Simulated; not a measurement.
# Simulated STM of Ir(100)-(2x1)-Mn, hollow site

Wanted: filled- and empty-state images of Ir(100)-(2x1)-Mn, hollow site.

Calculated with an electronic-structure code; plane-wave DFT, PBEsol, built-in PAW, in the first sound run; inputs show where later runs differ.

## 1. The starting structure

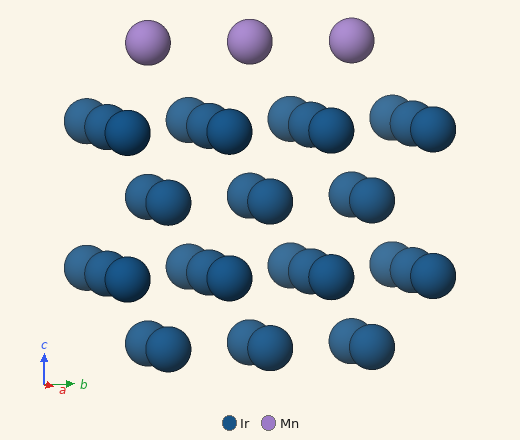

The cell as given, from the side, with the c axis up (iridium blue, manganese light purple). 1×3×1 cells are drawn. Some periodic images of atoms are drawn too.

The cell holds 9 atoms: 8 Ir and 1 Mn. Its edges and angles: a = 5.431 Å, b = 2.715 Å, c = 24.874 Å, α = 90.0°, β = 90.0°, γ = 90.0°. Vacuum lies along c.

## 2. Relaxation

The structure is relaxed first, because levels and dipoles at a surface follow the positions of the outer atoms.

Input file input.yaml:

```yaml
crystal:
  lattice:
    - [5.4305800795, 0.0, 0.0]
    - [0.0, 2.7152900398, 0.0]
    - [0.0, 0.0, 24.8735751702]
  atoms:
    - { symbol: Ir, position: [0.25, 0.5, 0.3417281168] }
    - { symbol: Ir, position: [0.75, 0.5, 0.3417281168] }
    - { symbol: Ir, position: [0.0, 0.0, 0.4189184678] }
    - { symbol: Ir, position: [0.5, 0.0, 0.4189184678] }
    - { symbol: Ir, position: [0.25, 0.5, 0.4961088189] }
    - { symbol: Ir, position: [0.75, 0.5, 0.4961088189] }
    - { symbol: Ir, position: [0.0, 0.0, 0.57329917] }
    - { symbol: Ir, position: [0.5, 0.0, 0.57329917] }
    - { symbol: Mn, position: [0.25, 0.5, 0.6582718832], spin: 3.5 }
magnetization:
  spin_polarized: true
kpoints:
  mp_grid: { grid: [5, 10, 1] }
hamiltonian:
  xc: pbesol
scf:
  occupations: { method: fermi_dirac, width: 0.1 }
  convergence: { dr2_threshold: 1.0e-08 }
efield:
  axis: 3
  dipole_correction: true
  ramp_position: 0.97
  ramp_width: 0.06
relax:
  f_tol: 0.015
  max_steps: 90
  constraints: [{ sites: [0, 1, 2, 3] }]
output:
  write_potential: true
  write_density: true
  volumetric_format: npy
```

The run is started by

```console
> dft run input.yaml --threads 4 --pin off --max-ram 6144MiB --backend cpu --events-out ev --progress --plain --runs-dir out
```

Numbers of over 12 decimals in the logs are rounded to 6 here.

What it wrote:

```text
Engine: dft, aarch64-unknown-linux-gnu
Pseudopotentials: kind: paw
Pseudopotential: Ir, paw, valence charge 17, recommended cutoff 420 eV (normal), Ir.paw
Pseudopotential: Mn, paw, valence charge 15, recommended cutoff 420 eV (normal), Mn.paw
Functional definition: PBEsol
  exchange = pbesol_x
  correlation = pbesol_c
Crystal: 9 atoms, lattice volume = 366.776 Å³
Basis set: ecut = 420 eV, 7233 PW (Γ), exchange–correlation on 80×40×360 points (8 copies of the dense FFT grid, shifted against one another)
Bands: 93, of which v1, the nominal top of the filled ones, is band 76 counted from 1 (75 counted from 0)
Symmetry: 4 space group operations
k-points: 18 of 50
Non-local potential: Ir, projectors of the file, l = 0: 3, l = 1: 2, l = 2: 2, l = 3: 1
Non-local potential: Mn, projectors of the file, l = 0: 3, l = 1: 2, l = 2: 3, l = 3: 1
PAW form: soft (Blöchl's): semilocal exchange-correlation on the pseudo side does not see the compensation charge
PAW frozen core: Ir, regenerated for the run's functional, and the local potential with it (the file was generated under x = pbe(κ = 0.804, μ = 0.219515), c = pbe(β = 0.066725))
PAW frozen core: Mn, regenerated for the run's functional, and the local potential with it (the file was generated under x = pbe(κ = 0.804, μ = 0.219515), c = pbe(β = 0.066725))
PAW one-centre angular grid: Ir, 590 points (default); XC on 64 Gauss nodes
PAW one-centre angular grid: Mn, 590 points (default); XC on 64 Gauss nodes
Initial density: superposition of atomic densities (neutral atoms: chi_scale 0, normalization atom)
Starting moments: Σ|m| = 3.5 μB on 1 of 9 sites
Initial wavefunctions: pseudopotential atomic-orbital guess
Functional: x = pbesol(κ = 0.804, μ = 0.123457), c = pbesol(β = 0.046)
SCF iter   1: F=—  HF=-98255.936076 eV  |F-HF|=—  |Δ(HF+E_count)|=         —  Δρ=1.95e-2 (↑1.71e-2 ↓1.95e-2)  dr2=9.87e0  dr2_m=4.00e-1  M=3.882 μB ∫|m|=4.262 μB  β_m=1.00  ethr=3.10e-3  p=0.000 e·Å  D=6.26e-8 V/Å  ΔV_dip=-0.00 eV  dr2_dipole=1.21e0  V_vac-E_F(+/−)=6.76/6.76 eV  ⟨swp⟩=8.4  Hψ=14633  notcnv=0  defer=22
Mixer restart at iter 1: flushing history
efield: sawtooth ramp at fractional position 0.9700 (set: `efield.ramp_position`, or a place that a band, a saddle search or an elastic batch's reference lends), width 0.0600; the density the first Hamiltonian is built on has a dipole p = 0.000 e·Å; the dipole correction subtracts the counter field D = 6.26e-8 V/Å, which shifts the + side's vacuum level by -0.00 eV against the − side's; the planar-averaged density in the ramp window peaks in size at 8.1e-7 e/Å³
preconditioner: auto → LDOS  [metal: Δε(μ)=0.022 eV  Ē_g=6.204 eV  σ=0.100 eV  W_gap=0.05  n_scr=64 (ndim 8)  ℏωp=17.2 eV  f_vac=0.567  D(μ)=10.28/eV (n_scr^D=46)]
spin=Collinear: LDOS preconditioning applied to the charge; magnetization (m = ρ↑ − ρ↓) channel mixes plain (no charge-response kernel on spin).
SCF iter   2: F=—  HF=-98254.718564 eV  |F-HF|=—  |Δ(HF+E_count)|=    1.22e0  Δρ=9.23e-3 (↑8.23e-3 ↓9.23e-3)  dr2=2.96e0  dr2_m=1.25e-2  M=4.003 μB ∫|m|=4.555 μB  β_m=0.40  ethr=3.10e-3  p=0.083 e·Å  D=4.11e-2 V/Å  ΔV_dip=-1.02 eV  dr2_dipole=3.48e-1  V_vac-E_F(+/−)=5.34/6.37 eV  ⟨swp⟩=2.9  Hψ=5494  notcnv=0  defer=68
density mixer auto → msr1: a metal under ldos (density of states about μ 2.09 of a free-electron gas's, 64 screened modes)
SCF iter   3: F=—  HF=-98254.497099 eV  |F-HF|=—  |Δ(HF+E_count)|=   2.21e-1  Δρ=5.77e-3 (↑5.77e-3 ↓3.80e-3)  dr2=2.30e-1  dr2_m=4.16e-2  M=4.187 μB ∫|m|=4.820 μB  β_m=0.58  ethr=1.96e-3  p=0.175 e·Å  D=8.64e-2 V/Å  ΔV_dip=-2.15 eV  dr2_dipole=4.41e-3  V_vac-E_F(+/−)=3.84/5.99 eV  ⟨swp⟩=3.5  Hψ=5057  notcnv=0  defer=71
SCF iter   4: F=—  HF=-98254.665267 eV  |F-HF|=—  |Δ(HF+E_count)|=         —  Δρ=2.48e-3 (↑1.92e-3 ↓2.48e-3)  dr2=5.30e-2  dr2_m=1.13e-2  M=4.352 μB ∫|m|=4.946 μB  β_m=0.58  ethr=1.52e-4  p=0.168 e·Å  D=8.28e-2 V/Å  ΔV_dip=-2.06 eV  dr2_dipole=4.69e-3  V_vac-E_F(+/−)=3.72/5.78 eV  ⟨swp⟩=2.6  Hψ=6297  notcnv=0  defer=67
SCF iter   5: F=—  HF=-98254.665664 eV  |F-HF|=—  |Δ(HF+E_count)|=   3.97e-4  Δρ=7.11e-4 (↑4.43e-4 ↓7.11e-4)  dr2=3.76e-3  dr2_m=6.39e-4  M=4.368 μB ∫|m|=4.961 μB  β_m=0.64  ethr=3.51e-5  p=0.174 e·Å  D=8.56e-2 V/Å  ΔV_dip=-2.13 eV  dr2_dipole=1.04e-5  V_vac-E_F(+/−)=3.59/5.72 eV  ⟨swp⟩=2.0  Hψ=5981  notcnv=0  defer=69
SCF iter   6: F=—  HF=-98254.667710 eV  |F-HF|=—  |Δ(HF+E_count)|=   2.05e-3  Δρ=2.86e-4 (↑2.62e-4 ↓2.86e-4)  dr2=8.35e-4  dr2_m=1.50e-4  M=4.381 μB ∫|m|=4.971 μB  β_m=0.68  ethr=2.49e-6  p=0.169 e·Å  D=8.34e-2 V/Å  ΔV_dip=-2.07 eV  dr2_dipole=8.74e-5  V_vac-E_F(+/−)=3.61/5.68 eV  ⟨swp⟩=2.9  Hψ=6414  notcnv=0  defer=69
SCF iter   7: F=—  HF=-98254.668165 eV  |F-HF|=—  |Δ(HF+E_count)|=   4.55e-4  Δρ=1.76e-4 (↑1.04e-4 ↓1.76e-4)  dr2=3.04e-4  dr2_m=3.84e-5  M=4.391 μB ∫|m|=4.976 μB  β_m=0.63  ethr=5.53e-7  p=0.165 e·Å  D=8.13e-2 V/Å  ΔV_dip=-2.02 eV  dr2_dipole=6.49e-6  V_vac-E_F(+/−)=3.65/5.67 eV  ⟨swp⟩=2.6  Hψ=6375  notcnv=0  defer=68
SCF iter   8: F=—  HF=-98254.668175 eV  |F-HF|=—  |Δ(HF+E_count)|=   1.02e-5  Δρ=7.45e-5 (↑6.16e-5 ↓7.45e-5)  dr2=3.01e-5  dr2_m=1.02e-5  M=4.395 μB ∫|m|=4.979 μB  β_m=0.77  ethr=2.01e-7  p=0.163 e·Å  D=8.02e-2 V/Å  ΔV_dip=-2.00 eV  dr2_dipole=3.93e-7  V_vac-E_F(+/−)=3.67/5.66 eV  ⟨swp⟩=2.7  Hψ=5664  notcnv=0  defer=68
SCF iter   9: F=—  HF=-98254.668200 eV  |F-HF|=—  |Δ(HF+E_count)|=   2.44e-5  Δρ=3.76e-5 (↑2.19e-5 ↓3.76e-5)  dr2=1.38e-5  dr2_m=1.66e-6  M=4.397 μB ∫|m|=4.981 μB  β_m=0.68  ethr=1.99e-8  p=0.161 e·Å  D=7.96e-2 V/Å  ΔV_dip=-1.98 eV  dr2_dipole=2.14e-7  V_vac-E_F(+/−)=3.67/5.66 eV  ⟨swp⟩=2.9  Hψ=6268  notcnv=0  defer=68
SCF iter  10: F=—  HF=-98254.668202 eV  |F-HF|=—  |Δ(HF+E_count)|=   2.02e-6  Δρ=1.97e-5 (↑1.97e-5 ↓1.57e-5)  dr2=1.07e-6  dr2_m=9.01e-7  M=4.397 μB ∫|m|=4.981 μB  β_m=0.67  ethr=9.12e-9  p=0.161 e·Å  D=7.96e-2 V/Å  ΔV_dip=-1.98 eV  dr2_dipole=2.73e-8  V_vac-E_F(+/−)=3.68/5.66 eV  ⟨swp⟩=2.4  Hψ=5322  notcnv=0  defer=68
SCF iter  11: F=—  HF=-98254.668202 eV  |F-HF|=—  |Δ(HF+E_count)|=   7.19e-7  Δρ=7.79e-6 (↑7.79e-6 ↓6.59e-6)  dr2=1.97e-7  dr2_m=1.43e-7  M=4.397 μB ∫|m|=4.981 μB  β_m=0.83  ethr=7.10e-10  p=0.161 e·Å  D=7.96e-2 V/Å  ΔV_dip=-1.98 eV  dr2_dipole=1.91e-8  V_vac-E_F(+/−)=3.68/5.66 eV  ⟨swp⟩=2.9  Hψ=6004  notcnv=0  defer=68
[...]
preconditioner: auto → LDOS  [metal: Δε(μ)=0.009 eV  Ē_g=6.159 eV  σ=0.100 eV  W_gap=0.02  n_scr=42 (ndim 8)  ℏωp=17.2 eV  f_vac=0.589  D(μ)=9.17/eV (n_scr^D=46)]
spin=Collinear: LDOS preconditioning applied to the charge; magnetization (m = ρ↑ − ρ↓) channel mixes plain (no charge-response kernel on spin).
SCF iter   2: F=—  HF=-98255.342670 eV  |F-HF|=—  |Δ(HF+E_count)|=   4.02e-4  Δρ=7.06e-5 (↑6.97e-5 ↓7.06e-5)  dr2=1.60e-4  dr2_m=4.00e-7  M=3.792 μB ∫|m|=4.523 μB  β_m=0.33  ethr=2.72e-7  p=0.144 e·Å  D=7.09e-2 V/Å  ΔV_dip=-1.76 eV  dr2_dipole=2.73e-5  V_vac-E_F(+/−)=3.90/5.66 eV  ⟨swp⟩=1.9  Hψ=5105  notcnv=0  defer=64
density mixer auto → msr1: a metal under ldos (density of states about μ 2.07 of a free-electron gas's, 64 screened modes)
SCF iter   3: F=—  HF=-98255.342654 eV  |F-HF|=—  |Δ(HF+E_count)|=   1.54e-5  Δρ=6.22e-5 (↑4.77e-5 ↓6.22e-5)  dr2=3.82e-5  dr2_m=5.69e-6  M=3.792 μB ∫|m|=4.522 μB  β_m=0.63  ethr=1.06e-7  p=0.144 e·Å  D=7.08e-2 V/Å  ΔV_dip=-1.76 eV  dr2_dipole=3.41e-6  V_vac-E_F(+/−)=3.90/5.66 eV  ⟨swp⟩=1.5  Hψ=4021  notcnv=0  defer=64
SCF iter   4: F=—  HF=-98255.342660 eV  |F-HF|=—  |Δ(HF+E_count)|=   5.65e-6  Δρ=2.66e-5 (↑2.66e-5 ↓1.00e-5)  dr2=3.86e-6  dr2_m=8.67e-7  M=3.792 μB ∫|m|=4.523 μB  β_m=0.55  ethr=2.53e-8  p=0.143 e·Å  D=7.07e-2 V/Å  ΔV_dip=-1.76 eV  dr2_dipole=6.29e-7  V_vac-E_F(+/−)=3.90/5.66 eV  ⟨swp⟩=2.1  Hψ=5013  notcnv=0  defer=64
SCF iter   5: F=—  HF=-98255.342660 eV  |F-HF|=—  |Δ(HF+E_count)|=   4.71e-8  Δρ=4.68e-6 (↑4.68e-6 ↓3.36e-6)  dr2=6.92e-7  dr2_m=1.63e-8  M=3.792 μB ∫|m|=4.523 μB  β_m=0.56  ethr=2.55e-9  p=0.143 e·Å  D=7.07e-2 V/Å  ΔV_dip=-1.76 eV  dr2_dipole=2.62e-7  V_vac-E_F(+/−)=3.90/5.66 eV  ⟨swp⟩=2.1  Hψ=5833  notcnv=0  defer=64
SCF iter   6: F=—  HF=-98255.342660 eV  |F-HF|=—  |Δ(HF+E_count)|=   1.65e-7  Δρ=3.49e-6 (↑3.49e-6 ↓1.60e-6)  dr2=1.50e-7  dr2_m=8.63e-9  M=3.792 μB ∫|m|=4.523 μB  β_m=0.56  ethr=4.58e-10  p=0.143 e·Å  D=7.07e-2 V/Å  ΔV_dip=-1.76 eV  dr2_dipole=4.01e-8  V_vac-E_F(+/−)=3.90/5.66 eV  ⟨swp⟩=2.0  Hψ=4656  notcnv=0  defer=64
SCF iter   7: F=—  HF=-98255.342660 eV  |F-HF|=—  |Δ(HF+E_count)|=   1.44e-7  Δρ=9.54e-7 (↑9.54e-7 ↓4.91e-7)  dr2=5.75e-9  dr2_m=1.15e-9  M=3.792 μB ∫|m|=4.523 μB  β_m=0.61  ethr=9.90e-11  p=0.143 e·Å  D=7.07e-2 V/Å  ΔV_dip=-1.76 eV  dr2_dipole=1.33e-9  V_vac-E_F(+/−)=3.90/5.66 eV  ⟨swp⟩=2.1  Hψ=5495  notcnv=0  defer=64
SCF iter   8: F=—  HF=-98255.342660 eV  |F-HF|=—  |Δ(HF+E_count)|=   1.45e-8  Δρ=5.67e-7 (↑5.67e-7 ↓2.97e-7)  dr2=2.14e-9  dr2_m=5.03e-10  M=3.792 μB ∫|m|=4.523 μB  β_m=0.56  ethr=3.81e-12  p=0.143 e·Å  D=7.07e-2 V/Å  ΔV_dip=-1.76 eV  dr2_dipole=3.74e-10  V_vac-E_F(+/−)=3.90/5.66 eV  ⟨swp⟩=3.2  Hψ=6214  notcnv=0  defer=64
SCF iter   9: F=-98255.342660 eV  HF=-98255.342660 eV  |F-HF|=1.31e-9  |Δ(HF+E_count)|=   5.12e-9  Δρ=2.12e-7 (↑1.42e-7 ↓2.12e-7)  dr2=4.21e-10  dr2_m=3.23e-11  M=3.792 μB ∫|m|=4.523 μB  ethr=1.42e-12  p=0.143 e·Å  D=7.07e-2 V/Å  ΔV_dip=-1.76 eV  dr2_dipole=2.90e-11  V_vac-E_F(+/−)=3.90/5.66 eV  ⟨swp⟩=6.5  Hψ=19947  notcnv=0
SCF 6 converged in 9 iterations: F = -98255.342660 eV  dr2 = 4.21e-10
relax step   6: F+E_penalty+E_count = -98255.34266037 eV  Δ(F+E_penalty+E_count) = -2.138e-4 eV  max|allowed force component| = 8.106e-3 eV/Å  Δτ_max = 0.0046 Å  (9 SCF iters, accepted)
NSCF: frozen V_eff on 18 k-points
the band table was solved once a step of the walk had ended and its energy, with any forces and stress, was formed, with the checks that follow a solve (17134 applications of the Hamiltonian). They found nothing against the state; the energy, forces and stress were not computed again (output.eigenvalues in the input reference)
WARN: The output density's exchange-correlation potential varies sharply where the density is thin. Do not read a vacuum level from v_tot or v_xc, or from such a field of the output density. On a cell that repeats whose density bears no net charge and no dipole along the vacuum's axis use v_es (v_loc + v_h of the components); under efield.dipole_correction with no amplitude use v_es + v_field, which holds any externa [...]
SCF converged after 9 iterations
Magnetization: 3.7922 μB (77.3961 up, 73.6039 down)
Absolute magnetization: 4.5367 μB (∫|ρ↑−ρ↓|, with the PAW one-centre terms)
Spin contamination: 0.8118 ħ² per cell (⟨S²⟩ above its minimum at these occupations)
Per-site moments (μB) at R_I (Å): [(-0.013915, 1.120057), (-0.070023, 1.120057), (-0.00469491, 1.112110), (-0.00469491, 1.112110), (0.026046, 1.120057), (-0.087398, 1.111856), (-0.00367951, 1.040693), (-0.00367951, 1.040693), (3.525045, 1.040693)]
Free energy (F): -98255.342660 eV
Harris-Foulkes:  -98255.342660 eV  (|F-HF|=1.31e-9)
Internal energy: -98255.032218 eV  (E = F + TS)
E sigma→0 (E₀):  -98255.187439 eV
Entropy (-TS):   -0.310442 eV (-34.494 meV/atom)
Fermi energy:    5.349447 eV
Dipole field:    D = 0.070690 V/Å  (p = 0.143284 e·Å, saw-weighted, corrected)
Work function:   Φ+ = 3.9029 eV   Φ− = 5.6612 eV
Levels:          The Fermi level and band energies are counted from a zero that moves with the ramp; work functions are not
--- Per-component energies (eV) ---
  E_band       = -3767.459949
  E_kinetic    = 5276.327446
  E_local      = -262701.042456  (includes V_loc(G=0)·N_el)
  E_nonlocal   = 859.518852
  E_hartree    = 128749.985887
  E_xc         = -2234.975106
  E_vxc        = -2529.457336  (∫ρ·V_xc dr)
  E_paw        = -73983.914737  (= ΣΔE_a)
  E_vpaw       = -2179.439615  (= ΣTr[D̂ρ^β])
  E_aug_tail   = 0.000423  (compensation charges beyond the density's cutoff)
  E_efield     = 0.005064  (sawtooth field / dipole correction)
  E_vefield    = 6.659127  (∫n·V_field dr)
  E_ewald      = 105776.770479
  E_core_change = 2.291929  (= ΣΔE_core)
  E_smearing   = -0.310442  (= −TS)
  E_closure    = 0.000000  (closes the sum)
  Σ components = -98255.342660   (vs F -98255.342660, Δ=0.00e0)
--- Forces (eV/Å), atoms counted from 1 ---
  atom   1  Ir     0.00000000     0.00000000     1.07370983
  atom   2  Ir     0.00000000     0.00000000     1.00268539
  atom   3  Ir     0.19410552     0.00000000    -1.04211125
  atom   4  Ir    -0.19410552     0.00000000    -1.04211125
  atom   5  Ir     0.00000000     0.00000000     0.00073273
  atom   6  Ir     0.00000000     0.00000000     0.00578972
  atom   7  Ir    -0.00810616     0.00000000     0.00163008
  atom   8  Ir     0.00810616     0.00000000     0.00163008
  atom   9  Mn     0.00000000     0.00000000    -0.00194860
  max |Σ_I F_I| component: 6.74e-6 eV/Å
--- Band table (eV; the first three rows and the last of 36) ---
  k-point 0 ↑: bands = [... 72 lower, 4.5278, 4.6993, 5.1089, 5.1811, 5.1970, 5.3294, 5.3421, 6.0358, ... 13 higher]
  k-point 1 ↑: bands = [... 72 lower, 4.4950, 4.5012, 4.6241, 4.8586, 5.0096, 5.4209, 5.6257, 5.7802, ... 13 higher]
  k-point 2 ↑: bands = [... 72 lower, 4.3293, 4.3540, 4.5058, 4.8525, 5.1776, 5.3667, 5.4054, 5.5136, ... 13 higher]
  k-point 17 ↓: bands = [... 72 lower, 5.7897, 6.2180, 6.2678, 6.4169, 6.5102, 6.8749, 7.0155, 7.0646, ... 13 higher]
--- Relaxed structure (6 steps of the walk, 6 accepted, 0 SCFs on fresh bases) ---
  F+E_penalty+E_count = -98255.34266037 eV   max|allowed force component| = 8.106e-3 eV/Å
  atoms:
    - { symbol: Ir, position: [0.25, 0.5, 0.341728] }
    - { symbol: Ir, position: [0.75, 0.5, 0.341728] }
    - { symbol: Ir, position: [0.0, 0.0, 0.4189184678] }
    - { symbol: Ir, position: [0.5, 0.0, 0.4189184678] }
    - { symbol: Ir, position: [0.25, 0.5, 0.496245] }
    - { symbol: Ir, position: [0.75, 0.5, 0.495010] }
    - { symbol: Ir, position: [-0.00765152, 0.0, 0.572237] }
    - { symbol: Ir, position: [0.507652, 0.0, 0.572237] }
    - { symbol: Mn, position: [0.25, 0.5, 0.636613] }
```

It took 4.7 min on 4 threads of Arm Neoverse V1, shared host; peak memory 1.6 GiB.

The steps of the relaxation:

| step | energy less that of the first step (eV) | largest force component (eV/Å) |
| --- | --- | --- |
| 1 | 0.0000 | 2.1555 |
| 2 | -0.4100 | 1.5055 |
| 3 | -0.6170 | 0.5257 |
| 4 | -0.6671 | 0.2033 |
| 5 | -0.6742 | 0.0569 |
| 6 | -0.6745 | 0.0081 |

Forces are held to the 4 operations that the run works with; a distortion that breaks them can't arise in this run.

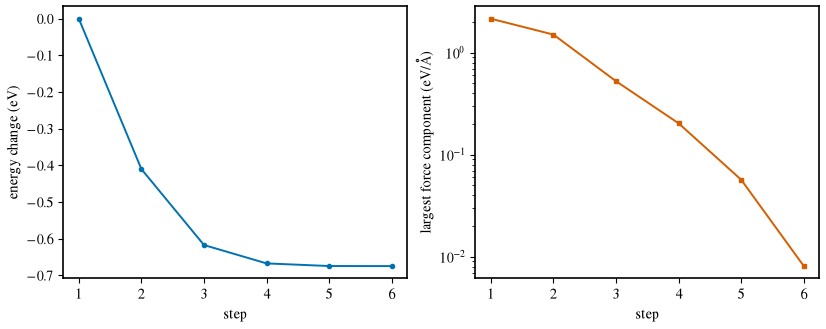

Energy and largest force along the relaxation.

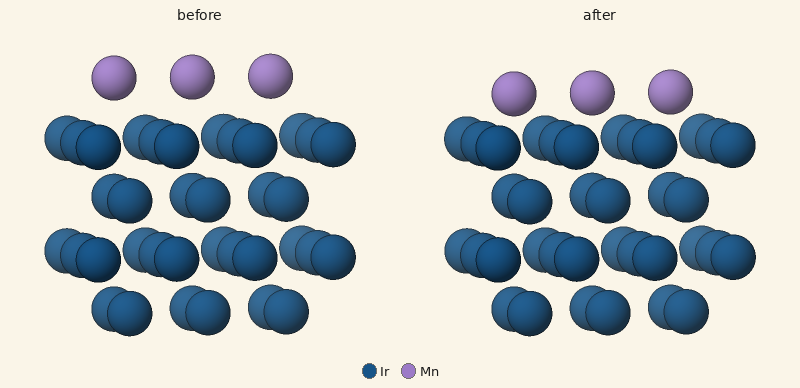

Before and after, at one scale.

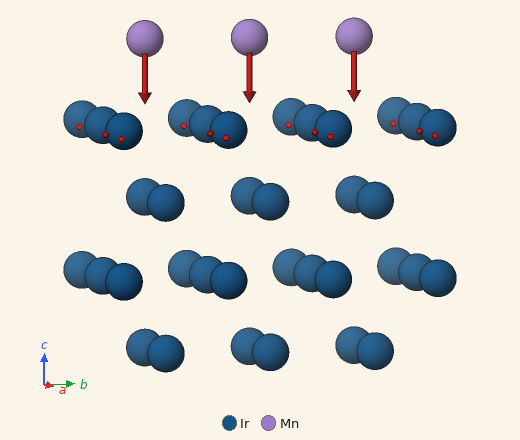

Displacements in the relaxation, exaggerated; the longest in the cell stands for 0.54 Å. 1×3×1 cells are drawn. Some periodic images of atoms are drawn too.

The atoms that moved most (Å):

| atom | dx | dy | dz | length |
| --- | --- | --- | --- | --- |
| Mn9 | 0.000 | 0.000 | -0.539 | 0.539 |
| Ir8 | 0.042 | 0.000 | -0.026 | 0.049 |
| Ir7 | -0.042 | 0.000 | -0.026 | 0.049 |
| Ir6 | 0.000 | 0.000 | -0.027 | 0.027 |

This step gave:

```
energy at zero smearing        : -98255.1874 eV
total moment                   : 3.792 μB
work function, upper face      : 3.903 eV
work function, lower face      : 5.661 eV
dipole along the normal        : 0.1433 e·Å
step between the vacuum levels : -1.758 eV
```

Site moment by atom:

| atom | site moment (μB) |
| --- | --- |
| Ir1 | -0.01 |
| Ir2 | -0.07 |
| Ir3 | 0.00 |
| Ir4 | 0.00 |
| Ir5 | 0.03 |
| Ir6 | -0.09 |
| Ir7 | 0.00 |
| Ir8 | 0.00 |
| Mn9 | 3.53 |

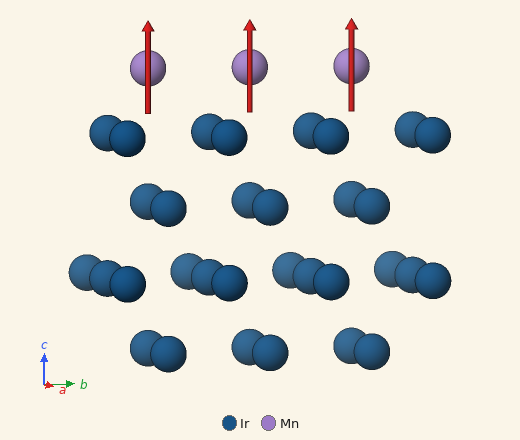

Site moment as arrows, the longest 3.53 μB. Up and down stand for the sign. Arrows give size and sign along the axis of quantisation, drawn up and down the page. 1×3×1 cells are drawn. Some periodic images of atoms are drawn too.

The relaxation took 6 steps and lowered the energy by 0.67 eV; the largest force on the free atoms ends at 0.0081 eV/Å.

The work function of the upper face is 3.90 eV.

[end of part 1 of 3]

[Logs are printed without paths, hosts, clocks, repeated set-up lines and the standing remarks that a program may print on its own settings, such as how far it seeks lower states.]

[Hosts, paths, dates, database ids (printed as entryN), source tags and the programs' standing remarks are cut or masked in the printed files.]
